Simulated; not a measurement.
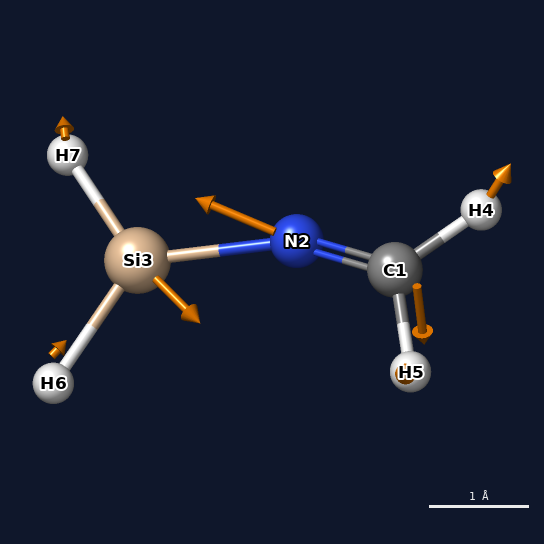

Arrows show the forces on the atoms, 0.3 Å of arrow for 1 eV/Å; forces under a tenth of the largest aren't drawn. The species has charge +1 and is a spin singlet. Level of theory: r2SCAN-D4/def2-TZVPP.

**On which atom is the force largest, and how large is it?**

On N2: 2.96 eV/Å.

**Which bond do the forces act along most?**

N2–Si3, now 1.682 Å: the forces pull its atoms together, so a first step downhill shortens it.

List the force components in the frame of the picture (x right, y up, z towards the viewer), in eV/Å.

```tsv
atom	Fx	Fy	Fz
C1	0.25	−1.98	−1.74
N2	−2.69	1.14	−0.50
Si3	1.49	−1.50	1.16
H4	0.70	1.09	0.60
H5	−0.16	−0.07	0.97
H6	0.51	0.55	−0.08
H7	−0.09	0.77	−0.41
```

Cost: the r2SCAN-D4/def2-TZVPP run behind this (7 atoms in its input) took 1.7 s of wall time on 4 threads (processor not recorded). The program was a development build.
